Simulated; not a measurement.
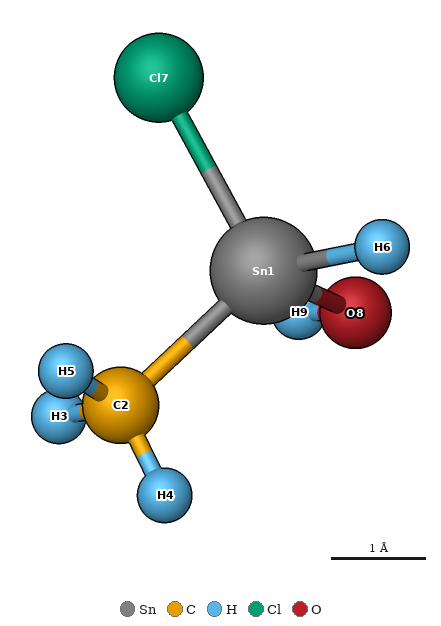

The input geometry (ball-and-stick view, seen at a tilt; atoms are numbered from 1 in the order of the input). Sticks mark near contacts. Bond lengths as drawn: Cl–Sn 2.39 Å, C–H 1.11 Å, C–Sn 2.16 Å, H–O 0.98 Å, H–Sn 1.72 Å and O–Sn 2.01 Å.

# Molecular dynamics, with input and output: CH$_{5}$ClOSn (part 1 of 5)

The run: molecular dynamics of CH$_{5}$ClOSn. Method and program: RKS PBE/def2-SVP.

It belongs to a series of runs on one base structure; here: dynamics from the start. Figures and captions count atoms from 1; the log counts them from 0 in places.

Input file
```yaml
crystal:
  periodic: [false, false, false]
  atoms:
    - { symbol: Sn, position_ang: [0.0838, -0.064373, 0.089553] }
    - { symbol: C, position_ang: [0.043712, 0.049503, 2.246831] }
    - { symbol: H, position_ang: [-0.987604, -0.136474, 2.600589] }
    - { symbol: H, position_ang: [0.729232, -0.711638, 2.665608] }
    - { symbol: H, position_ang: [0.365015, 1.061247, 2.558483] }
    - { symbol: H, position_ang: [1.60264, 0.020508, -0.72069] }
    - { symbol: Cl, position_ang: [-1.298055, 1.716558, -0.6955] }
    - { symbol: O, position_ang: [-0.696291, -1.78085, -0.599273] }
    - { symbol: H, position_ang: [-1.637751, -1.85228, -0.349] }
basis:
  gaussian: { orbitals: def2-SVP }
hamiltonian:
  xc: pbe
md:
  timestep: 0.5
  n_steps: 150
  ensemble: nvt_nose_hoover
  temperature: 1000.0
  initial_velocities: maxwell_boltzmann
  seed: 609148
  nose_hoover: { tau: 20.0, chain_length: 3 }
```

Launch command:
```bash
dft run input.yaml --threads 2 --pin off --max-ram 3072MiB --backend cpu --events-out ev --progress --plain --runs-dir out
```

The program's output
```
Engine: dft, aarch64-unknown-linux-gnu
Functional definition: PBE
  parameter kappa = 0.804
  parameter beta = 0.06672455060314922
  exchange = pbe_x(kappa = kappa, mu = beta*pi^2/3)
  correlation = pbe_c(beta = beta)
1077 factors; their error is unknown
mean field evaluation 1: about -21492.8095 eV, gradient 7.7e1 eV
mean field evaluation 2: about -21396.8083 eV, gradient 1.9e2 eV
mean field evaluation 4: about -21504.9436 eV, gradient 1.6e1 eV
mean field evaluation 8: about -21505.5956 eV, gradient 1.5e-1 eV
mean field evaluation 16: about -21505.5607 eV, gradient 2.4e-4 eV
mean field -21505.56070162 eV, -790.3147787919 hartree, gradient 1.2e-5 eV, S^2 0.000000; 0 other end points of the search recorded, 0 dependent functions left out
the calculation of the forces begins
reference -21505.56074141 eV, -790.3147802542 hartree; 29, 29 occupied and 68, 68 virtual orbitals, 1077 factors
md step     0: t =     0.00 fs  T =  1000.0 K  F+E_penalty+E_count = -21505.56070162 eV  E_kin = 0.904820 eV  conserved = -21504.65588163 eV  (27 SCF iters)
these checks for a lower state are left out or cut short: starts, cluster_reference, orbital_swaps, neighbouring_geometries, increment
1077 factors; their error is unknown
mean field -21505.54953223 eV, -790.3143683243 hartree, gradient 1.5e-5 eV, S^2 0.000000; 0 other end points of the search recorded, 0 dependent functions left out
the calculation of the forces begins
reference -21505.54957193 eV, -790.3143697835 hartree; 29, 29 occupied and 68, 68 virtual orbitals, 1077 factors
md step     1: t =     0.50 fs  T =   988.0 K  F+E_penalty+E_count = -21505.54953223 eV  E_kin = 0.893937 eV  conserved = -21504.65559720 eV  (29 SCF iters)
[... from here on the SCF iterations and repeated set-up lines of each step are left out, up to the last step ...]
md step     2: t =     1.00 fs  T =   955.4 K  F+E_penalty+E_count = -21505.51955002 eV  E_kin = 0.864496 eV  conserved = -21504.65507362 eV  (29 SCF iters)
md step     3: t =     1.50 fs  T =   910.8 K  F+E_penalty+E_count = -21505.47852653 eV  E_kin = 0.824095 eV  conserved = -21504.65451617 eV  (29 SCF iters)
md step     4: t =     2.00 fs  T =   863.2 K  F+E_penalty+E_count = -21505.43492695 eV  E_kin = 0.781052 eV  conserved = -21504.65411141 eV  (29 SCF iters)
md step     5: t =     2.50 fs  T =   819.6 K  F+E_penalty+E_count = -21505.39506313 eV  E_kin = 0.741629 eV  conserved = -21504.65394389 eV  (29 SCF iters)
md step     6: t =     3.00 fs  T =   783.3 K  F+E_penalty+E_count = -21505.36175017 eV  E_kin = 0.708707 eV  conserved = -21504.65397759 eV  (29 SCF iters)
md step     7: t =     3.50 fs  T =   753.9 K  F+E_penalty+E_count = -21505.33475267 eV  E_kin = 0.682171 eV  conserved = -21504.65411279 eV  (29 SCF iters)
md step     8: t =     4.00 fs  T =   729.7 K  F+E_penalty+E_count = -21505.31221243 eV  E_kin = 0.660264 eV  conserved = -21504.65426489 eV  (30 SCF iters)
md step     9: t =     4.50 fs  T =   708.2 K  F+E_penalty+E_count = -21505.29193427 eV  E_kin = 0.640838 eV  conserved = -21504.65439787 eV  (30 SCF iters)
md step    10: t =     5.00 fs  T =   687.4 K  F+E_penalty+E_count = -21505.27199352 eV  E_kin = 0.621979 eV  conserved = -21504.65450800 eV  (30 SCF iters)
md step    11: t =     5.50 fs  T =   665.5 K  F+E_penalty+E_count = -21505.25086216 eV  E_kin = 0.602170 eV  conserved = -21504.65458820 eV  (30 SCF iters)
md step    12: t =     6.00 fs  T =   641.5 K  F+E_penalty+E_count = -21505.22754759 eV  E_kin = 0.580447 eV  conserved = -21504.65460962 eV  (30 SCF iters)
md step    13: t =     6.50 fs  T =   615.4 K  F+E_penalty+E_count = -21505.20201955 eV  E_kin = 0.556814 eV  conserved = -21504.65453212 eV  (30 SCF iters)
md step    14: t =     7.00 fs  T =   588.8 K  F+E_penalty+E_count = -21505.17575111 eV  E_kin = 0.532754 eV  conserved = -21504.65434366 eV  (30 SCF iters)
md step    15: t =     7.50 fs  T =   565.1 K  F+E_penalty+E_count = -21505.15180647 eV  E_kin = 0.511274 eV  conserved = -21504.65410038 eV  (30 SCF iters)
md step    16: t =     8.00 fs  T =   548.2 K  F+E_penalty+E_count = -21505.13392553 eV  E_kin = 0.496008 eV  conserved = -21504.65392458 eV  (30 SCF iters)
md step    17: t =     8.50 fs  T =   540.9 K  F+E_penalty+E_count = -21505.12468526 eV  E_kin = 0.489445 eV  conserved = -21504.65393602 eV  (30 SCF iters)
md step    18: t =     9.00 fs  T =   543.0 K  F+E_penalty+E_count = -21505.12376152 eV  E_kin = 0.491290 eV  conserved = -21504.65415564 eV  (28 SCF iters)
md step    19: t =     9.50 fs  T =   550.6 K  F+E_penalty+E_count = -21505.12764203 eV  E_kin = 0.498179 eV  conserved = -21504.65447973 eV  (29 SCF iters)
md step    20: t =    10.00 fs  T =   558.2 K  F+E_penalty+E_count = -21505.13114543 eV  E_kin = 0.505103 eV  conserved = -21504.65476169 eV  (29 SCF iters)
md step    21: t =    10.50 fs  T =   560.8 K  F+E_penalty+E_count = -21505.12959217 eV  E_kin = 0.507456 eV  conserved = -21504.65491915 eV  (30 SCF iters)
md step    22: t =    11.00 fs  T =   555.2 K  F+E_penalty+E_count = -21505.12012128 eV  E_kin = 0.502334 eV  conserved = -21504.65495270 eV  (29 SCF iters)
md step    23: t =    11.50 fs  T =   540.2 K  F+E_penalty+E_count = -21505.10184235 eV  E_kin = 0.488763 eV  conserved = -21504.65488061 eV  (30 SCF iters)
md step    24: t =    12.00 fs  T =   516.8 K  F+E_penalty+E_count = -21505.07566758 eV  E_kin = 0.467584 eV  conserved = -21504.65469421 eV  (30 SCF iters)
md step    25: t =    12.50 fs  T =   488.0 K  F+E_penalty+E_count = -21505.04443909 eV  E_kin = 0.441576 eV  conserved = -21504.65438369 eV  (29 SCF iters)
md step    26: t =    13.00 fs  T =   459.2 K  F+E_penalty+E_count = -21505.01301439 eV  E_kin = 0.415518 eV  conserved = -21504.65398659 eV  (30 SCF iters)
md step    27: t =    13.50 fs  T =   437.2 K  F+E_penalty+E_count = -21504.98765608 eV  E_kin = 0.395597 eV  conserved = -21504.65359397 eV  (30 SCF iters)
md step    28: t =    14.00 fs  T =   428.9 K  F+E_penalty+E_count = -21504.97461468 eV  E_kin = 0.388053 eV  conserved = -21504.65331574 eV  (30 SCF iters)
md step    29: t =    14.50 fs  T =   439.3 K  F+E_penalty+E_count = -21504.97839077 eV  E_kin = 0.397492 eV  conserved = -21504.65324038 eV  (29 SCF iters)
md step    30: t =    15.00 fs  T =   470.2 K  F+E_penalty+E_count = -21505.00029891 eV  E_kin = 0.425456 eV  conserved = -21504.65340887 eV  (28 SCF iters)
md step    31: t =    15.50 fs  T =   519.1 K  F+E_penalty+E_count = -21505.03775866 eV  E_kin = 0.469677 eV  conserved = -21504.65380507 eV  (28 SCF iters)
md step    32: t =    16.00 fs  T =   579.4 K  F+E_penalty+E_count = -21505.08449488 eV  E_kin = 0.524211 eV  conserved = -21504.65435439 eV  (29 SCF iters)
md step    33: t =    16.50 fs  T =   641.6 K  F+E_penalty+E_count = -21505.13169287 eV  E_kin = 0.580521 eV  conserved = -21504.65492542 eV  (29 SCF iters)
md step    34: t =    17.00 fs  T =   695.7 K  F+E_penalty+E_count = -21505.17007674 eV  E_kin = 0.629484 eV  conserved = -21504.65534294 eV  (28 SCF iters)
md step    35: t =    17.50 fs  T =   734.0 K  F+E_penalty+E_count = -21505.19268505 eV  E_kin = 0.664134 eV  conserved = -21504.65542776 eV  (29 SCF iters)
md step    36: t =    18.00 fs  T =   754.2 K  F+E_penalty+E_count = -21505.19766680 eV  E_kin = 0.682430 eV  conserved = -21504.65508128 eV  (29 SCF iters)
md step    37: t =    18.50 fs  T =   761.2 K  F+E_penalty+E_count = -21505.18978634 eV  E_kin = 0.688768 eV  conserved = -21504.65438683 eV  (29 SCF iters)
md step    38: t =    19.00 fs  T =   765.7 K  F+E_penalty+E_count = -21505.17913273 eV  E_kin = 0.692786 eV  conserved = -21504.65364352 eV  (28 SCF iters)
md step    39: t =    19.50 fs  T =   779.2 K  F+E_penalty+E_count = -21505.17661822 eV  E_kin = 0.705051 eV  conserved = -21504.65323696 eV  (28 SCF iters)
md step    40: t =    20.00 fs  T =   808.5 K  F+E_penalty+E_count = -21505.18822171 eV  E_kin = 0.731532 eV  conserved = -21504.65338581 eV  (29 SCF iters)
md step    41: t =    20.50 fs  T =   851.3 K  F+E_penalty+E_count = -21505.21165508 eV  E_kin = 0.770299 eV  conserved = -21504.65397542 eV  (29 SCF iters)
md step    42: t =    21.00 fs  T =   898.3 K  F+E_penalty+E_count = -21505.23788723 eV  E_kin = 0.812803 eV  conserved = -21504.65464606 eV  (29 SCF iters)
md step    43: t =    21.50 fs  T =   938.0 K  F+E_penalty+E_count = -21505.25635879 eV  E_kin = 0.848739 eV  conserved = -21504.65505046 eV  (30 SCF iters)
md step    44: t =    22.00 fs  T =   962.8 K  F+E_penalty+E_count = -21505.26024148 eV  E_kin = 0.871137 eV  conserved = -21504.65504532 eV  (30 SCF iters)
md step    45: t =    22.50 fs  T =   971.3 K  F+E_penalty+E_count = -21505.24885652 eV  E_kin = 0.878884 eV  conserved = -21504.65469993 eV  (30 SCF iters)
md step    46: t =    23.00 fs  T =   968.3 K  F+E_penalty+E_count = -21505.22689410 eV  E_kin = 0.876175 eV  conserved = -21504.65419179 eV  (30 SCF iters)
md step    47: t =    23.50 fs  T =   961.7 K  F+E_penalty+E_count = -21505.20184366 eV  E_kin = 0.870144 eV  conserved = -21504.65369759 eV  (30 SCF iters)
md step    48: t =    24.00 fs  T =   959.5 K  F+E_penalty+E_count = -21505.18124785 eV  E_kin = 0.868190 eV  conserved = -21504.65333875 eV  (30 SCF iters)
md step    49: t =    24.50 fs  T =   968.1 K  F+E_penalty+E_count = -21505.17068993 eV  E_kin = 0.875949 eV  conserved = -21504.65317450 eV  (30 SCF iters)
md step    50: t =    25.00 fs  T =   990.4 K  F+E_penalty+E_count = -21505.17271147 eV  E_kin = 0.896134 eV  conserved = -21504.65321661 eV  (29 SCF iters)
md step    51: t =    25.50 fs  T =  1025.8 K  F+E_penalty+E_count = -21505.18650616 eV  E_kin = 0.928141 eV  conserved = -21504.65344230 eV  (30 SCF iters)
md step    52: t =    26.00 fs  T =  1070.1 K  F+E_penalty+E_count = -21505.20822029 eV  E_kin = 0.968277 eV  conserved = -21504.65379784 eV  (30 SCF iters)
md step    53: t =    26.50 fs  T =  1116.9 K  F+E_penalty+E_count = -21505.23179875 eV  E_kin = 1.010558 eV  conserved = -21504.65420064 eV  (29 SCF iters)
md step    54: t =    27.00 fs  T =  1158.3 K  F+E_penalty+E_count = -21505.25032961 eV  E_kin = 1.048021 eV  conserved = -21504.65454954 eV  (30 SCF iters)
md step    55: t =    27.50 fs  T =  1187.4 K  F+E_penalty+E_count = -21505.25768130 eV  E_kin = 1.074360 eV  conserved = -21504.65475532 eV  (30 SCF iters)
md step    56: t =    28.00 fs  T =  1199.6 K  F+E_penalty+E_count = -21505.24996240 eV  E_kin = 1.085402 eV  conserved = -21504.65477389 eV  (30 SCF iters)
md step    57: t =    28.50 fs  T =  1193.5 K  F+E_penalty+E_count = -21505.22629334 eV  E_kin = 1.079936 eV  conserved = -21504.65461567 eV  (29 SCF iters)
md step    58: t =    29.00 fs  T =  1171.2 K  F+E_penalty+E_count = -21505.18873431 eV  E_kin = 1.059731 eV  conserved = -21504.65432120 eV  (30 SCF iters)
md step    59: t =    29.50 fs  T =  1137.2 K  F+E_penalty+E_count = -21505.14165845 eV  E_kin = 1.028952 eV  conserved = -21504.65394851 eV  (29 SCF iters)
md step    60: t =    30.00 fs  T =  1097.6 K  F+E_penalty+E_count = -21505.09076649 eV  E_kin = 0.993173 eV  conserved = -21504.65358858 eV  (29 SCF iters)
md step    61: t =    30.50 fs  T =  1058.6 K  F+E_penalty+E_count = -21505.04160079 eV  E_kin = 0.957880 eV  conserved = -21504.65335697 eV  (29 SCF iters)
md step    62: t =    31.00 fs  T =  1024.2 K  F+E_penalty+E_count = -21504.99777827 eV  E_kin = 0.926749 eV  conserved = -21504.65331491 eV  (29 SCF iters)
md step    63: t =    31.50 fs  T =   995.5 K  F+E_penalty+E_count = -21504.96005729 eV  E_kin = 0.900740 eV  conserved = -21504.65340128 eV  (29 SCF iters)
md step    64: t =    32.00 fs  T =   971.3 K  F+E_penalty+E_count = -21504.92716874 eV  E_kin = 0.878843 eV  conserved = -21504.65347858 eV  (29 SCF iters)
md step    65: t =    32.50 fs  T =   950.4 K  F+E_penalty+E_count = -21504.89778134 eV  E_kin = 0.859913 eV  conserved = -21504.65345380 eV  (30 SCF iters)
md step    66: t =    33.00 fs  T =   932.8 K  F+E_penalty+E_count = -21504.87189816 eV  E_kin = 0.844013 eV  conserved = -21504.65334687 eV  (30 SCF iters)
md step    67: t =    33.50 fs  T =   919.8 K  F+E_penalty+E_count = -21504.85066295 eV  E_kin = 0.832268 eV  conserved = -21504.65325314 eV  (30 SCF iters)
md step    68: t =    34.00 fs  T =   912.5 K  F+E_penalty+E_count = -21504.83504101 eV  E_kin = 0.825638 eV  conserved = -21504.65325613 eV  (30 SCF iters)
md step    69: t =    34.50 fs  T =   910.4 K  F+E_penalty+E_count = -21504.82460032 eV  E_kin = 0.823746 eV  conserved = -21504.65337040 eV  (30 SCF iters)
md step    70: t =    35.00 fs  T =   911.4 K  F+E_penalty+E_count = -21504.81726726 eV  E_kin = 0.824627 eV  conserved = -21504.65353938 eV  (30 SCF iters)
md step    71: t =    35.50 fs  T =   912.3 K  F+E_penalty+E_count = -21504.81014177 eV  E_kin = 0.825490 eV  conserved = -21504.65367130 eV  (30 SCF iters)
md step    72: t =    36.00 fs  T =   910.8 K  F+E_penalty+E_count = -21504.80087918 eV  E_kin = 0.824070 eV  conserved = -21504.65368249 eV  (30 SCF iters)
md step    73: t =    36.50 fs  T =   906.1 K  F+E_penalty+E_count = -21504.78895006 eV  E_kin = 0.819852 eV  conserved = -21504.65354475 eV  (30 SCF iters)
md step    74: t =    37.00 fs  T =   900.1 K  F+E_penalty+E_count = -21504.77605368 eV  E_kin = 0.814467 eV  conserved = -21504.65332173 eV  (29 SCF iters)
md step    75: t =    37.50 fs  T =   896.0 K  F+E_penalty+E_count = -21504.76514532 eV  E_kin = 0.810741 eV  conserved = -21504.65316291 eV  (30 SCF iters)
md step    76: t =    38.00 fs  T =   895.8 K  F+E_penalty+E_count = -21504.75822328 eV  E_kin = 0.810558 eV  conserved = -21504.65321886 eV  (30 SCF iters)
md step    77: t =    38.50 fs  T =   898.3 K  F+E_penalty+E_count = -21504.75416181 eV  E_kin = 0.812803 eV  conserved = -21504.65351187 eV  (29 SCF iters)
md step    78: t =    39.00 fs  T =   898.7 K  F+E_penalty+E_count = -21504.74844792 eV  E_kin = 0.813137 eV  conserved = -21504.65387812 eV  (30 SCF iters)
md step    79: t =    39.50 fs  T =   891.1 K  F+E_penalty+E_count = -21504.73560587 eV  E_kin = 0.806312 eV  conserved = -21504.65406263 eV  (29 SCF iters)
md step    80: t =    40.00 fs  T =   872.8 K  F+E_penalty+E_count = -21504.71293793 eV  E_kin = 0.789754 eV  conserved = -21504.65389828 eV  (29 SCF iters)
md step    81: t =    40.50 fs  T =   846.5 K  F+E_penalty+E_count = -21504.68296727 eV  E_kin = 0.765907 eV  conserved = -21504.65343269 eV  (29 SCF iters)
md step    82: t =    41.00 fs  T =   819.6 K  F+E_penalty+E_count = -21504.65273041 eV  E_kin = 0.741576 eV  conserved = -21504.65290757 eV  (29 SCF iters)
md step    83: t =    41.50 fs  T =   800.8 K  F+E_penalty+E_count = -21504.63022543 eV  E_kin = 0.724542 eV  conserved = -21504.65259910 eV  (29 SCF iters)
md step    84: t =    42.00 fs  T =   795.4 K  F+E_penalty+E_count = -21504.62033796 eV  E_kin = 0.719658 eV  conserved = -21504.65263256 eV  (29 SCF iters)
md step    85: t =    42.50 fs  T =   803.4 K  F+E_penalty+E_count = -21504.62291657 eV  E_kin = 0.726955 eV  conserved = -21504.65292134 eV  (29 SCF iters)
md step    86: t =    43.00 fs  T =   820.7 K  F+E_penalty+E_count = -21504.63389718 eV  E_kin = 0.742629 eV  conserved = -21504.65327360 eV  (29 SCF iters)
md step    87: t =    43.50 fs  T =   841.7 K  F+E_penalty+E_count = -21504.64801257 eV  E_kin = 0.761579 eV  conserved = -21504.65354987 eV  (29 SCF iters)
md step    88: t =    44.00 fs  T =   861.4 K  F+E_penalty+E_count = -21504.66086753 eV  E_kin = 0.779426 eV  conserved = -21504.65372648 eV  (30 SCF iters)
md step    89: t =    44.50 fs  T =   876.5 K  F+E_penalty+E_count = -21504.66942613 eV  E_kin = 0.793066 eV  conserved = -21504.65383881 eV  (30 SCF iters)
md step    90: t =    45.00 fs  T =   884.6 K  F+E_penalty+E_count = -21504.67165338 eV  E_kin = 0.800415 eV  conserved = -21504.65388976 eV  (30 SCF iters)
md step    91: t =    45.50 fs  T =   884.7 K  F+E_penalty+E_count = -21504.66657027 eV  E_kin = 0.800507 eV  conserved = -21504.65382304 eV  (30 SCF iters)
md step    92: t =    46.00 fs  T =   877.8 K  F+E_penalty+E_count = -21504.65506691 eV  E_kin = 0.794239 eV  conserved = -21504.65359413 eV  (30 SCF iters)
md step    93: t =    46.50 fs  T =   867.4 K  F+E_penalty+E_count = -21504.64048031 eV  E_kin = 0.784872 eV  conserved = -21504.65326473 eV  (30 SCF iters)
md step    94: t =    47.00 fs  T =   858.8 K  F+E_penalty+E_count = -21504.62762512 eV  E_kin = 0.777059 eV  conserved = -21504.65300818 eV  (30 SCF iters)
md step    95: t =    47.50 fs  T =   855.9 K  F+E_penalty+E_count = -21504.62023632 eV  E_kin = 0.774404 eV  conserved = -21504.65299135 eV  (30 SCF iters)
md step    96: t =    48.00 fs  T =   858.9 K  F+E_penalty+E_count = -21504.61853426 eV  E_kin = 0.777148 eV  conserved = -21504.65323578 eV  (30 SCF iters)
md step    97: t =    48.50 fs  T =   864.1 K  F+E_penalty+E_count = -21504.61887869 eV  E_kin = 0.781810 eV  conserved = -21504.65360467 eV  (29 SCF iters)
md step    98: t =    49.00 fs  T =   865.4 K  F+E_penalty+E_count = -21504.61574573 eV  E_kin = 0.783049 eV  conserved = -21504.65391343 eV  (30 SCF iters)
md step    99: t =    49.50 fs  T =   858.0 K  F+E_penalty+E_count = -21504.60449805 eV  E_kin = 0.776324 eV  conserved = -21504.65403512 eV  (30 SCF iters)
md step   100: t =    50.00 fs  T =   839.8 K  F+E_penalty+E_count = -21504.58338972 eV  E_kin = 0.759897 eV  conserved = -21504.65392266 eV  (30 SCF iters)
md step   101: t =    50.50 fs  T =   813.1 K  F+E_penalty+E_count = -21504.55437512 eV  E_kin = 0.735683 eV  conserved = -21504.65358334 eV  (30 SCF iters)
md step   102: t =    51.00 fs  T =   783.8 K  F+E_penalty+E_count = -21504.52299188 eV  E_kin = 0.709157 eV  conserved = -21504.65307630 eV  (30 SCF iters)
```

Cost: the PBE/def2-SVP dynamics run behind this (9 atoms in its input) took 4.5 min of wall time on 2 threads of Arm Neoverse V1, with a peak memory of 0.13 GiB. The host was shared, so the time is rough. The program was a development build.
